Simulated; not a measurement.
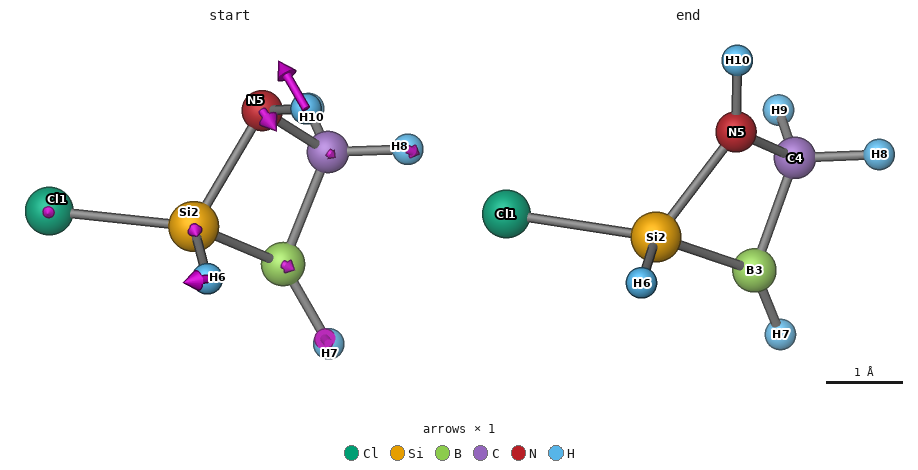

The structure of CH5BClNSi (coarse preliminary run) before (left) and after (right) a relaxation, at one scale. The purple arrows give the displacements, at their true length.

A ball-and-stick model, seen from a free direction.

The start comes from a force field.

Level of theory: RKS PBE-D4/def2-SVP.

Input
```yaml
crystal:
  periodic: [false, false, false]
  atoms:
    - {symbol: Cl, position_ang: [-2.094100, 1.795500, 0.818700]}
    - {symbol: Si, position_ang: [-0.222700, 1.120900, 0.394700]}
    - {symbol: B, position_ang: [0.020200, -0.656900, 1.055000]}
    - {symbol: C, position_ang: [0.074100, -1.007400, -0.518700]}
    - {symbol: N, position_ang: [-0.169400, 0.280900, -1.172300]}
    - {symbol: H, position_ang: [0.898500, 2.075900, 0.586200]}
    - {symbol: H, position_ang: [0.735700, -1.068300, 1.964100]}
    - {symbol: H, position_ang: [0.978300, -1.500800, -0.847800]}
    - {symbol: H, position_ang: [-0.872100, -1.648200, -0.691600]}
    - {symbol: H, position_ang: [0.734600, 0.557200, -1.585200]}
basis:
  gaussian: {orbitals: def2-SVP}
hamiltonian: {xc: pbe, dispersion: d4}
relax: {f_tol: 0.03, max_steps: 200}
```

Launched with:
```bash
dft run in.yaml --threads 4 --pin off --events-out ev --progress --plain --max-ram 10444MiB
```

> Summarise the run.

H10 moves most after the best rigid fit: 0.78 Å. By element the largest moves are H 0.78 Å, N 0.39 Å, Si 0.21 Å, B 0.20 Å, Cl 0.14 Å, C 0.13 Å. Near-neighbour distances that change, for instance: Si2–B3 1.912 → 2.026 Å, Cl1–Si2 2.034 → 2.116 Å, C4–H8 1.081 → 1.120 Å, C4–H9 1.156 → 1.122 Å. Bond angles that change, for instance: Si2–N5–H10 104.6° → 136.3°, C4–N5–H10 105.6° → 121.5°, Si2–B3–H7 129.9° → 144.8°. Over 12 accepted moves (13 points after the start) the energy falls by 25.5 kcal/mol. Largest force component: 2.6 eV/Å at the start, 0.019 eV/Å at the end. The line search rejected the trial step at point 7 of the run, counted from 0. The run took 18 s on 4 threads of Arm Neoverse V2, on a shared host.
